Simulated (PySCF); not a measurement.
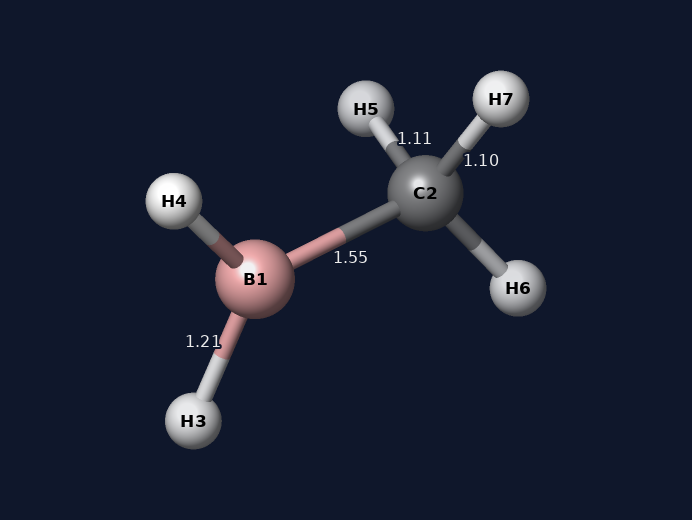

Bond lengths are marked in Å; every bond is drawn as one stick. The geometry was computed by an optimisation with PBE0-D3(BJ)/def2-SVP. No frequency run is at hand to confirm it as a minimum.

Question: Assign a bond order to each marked bond.

Answer: B1–C2 single; B1–H3 single; C2–H5 single; C2–H7 single.

Question: Write the SMILES.

Answer: BC

Cost: the PBE0-D3(BJ)/def2-SVP geometry optimisation behind this (7 atoms in its input) took 7.3 s (wall time) on one thread of Arm Neoverse V1, with a peak memory of 0.25 GiB. The host was shared, so the time is rough.
